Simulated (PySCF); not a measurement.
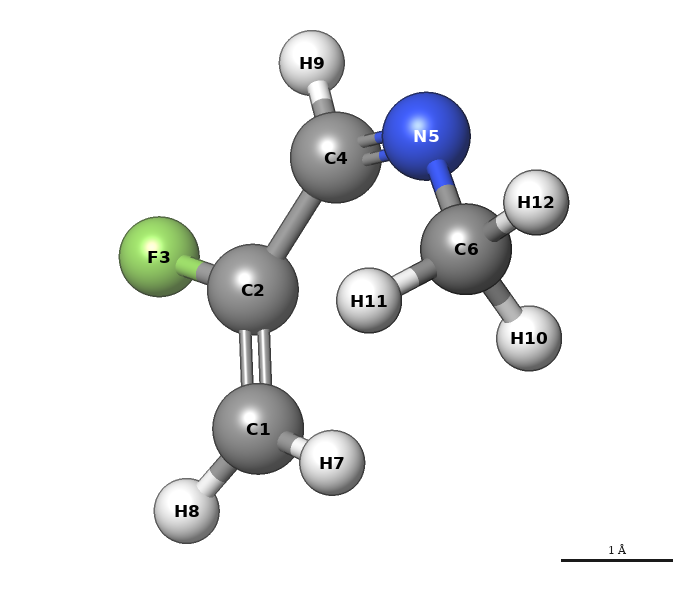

Orthographic view with a scale bar. The geometry was computed by an optimisation with PBE0-D3(BJ)/def2-SVP. No frequency run is at hand to confirm it as a minimum.

Give an XYZ file in the frame of the picture: x to the right, y up, z towards the viewer, origin at the mean of the atomic positions.

```xyz
12
C4H6FN
C   -0.81  -1.32  -0.57
C   -0.85  -0.06  -1.01
F   -1.70   0.24  -2.00
C   -0.10   1.14  -0.60
N    0.72   1.33   0.35
C    1.08   0.31   1.28
H   -0.13  -1.63   0.22
H   -1.46  -2.07  -1.03
H   -0.32   2.00  -1.26
H    1.65  -0.50   0.79
H    0.20  -0.16   1.76
H    1.72   0.73   2.07
```

The PBE0-D3(BJ)/def2-SVP geometry optimisation behind this (12 atoms in its input) needed 33 s of wall time on one thread (processor not recorded).
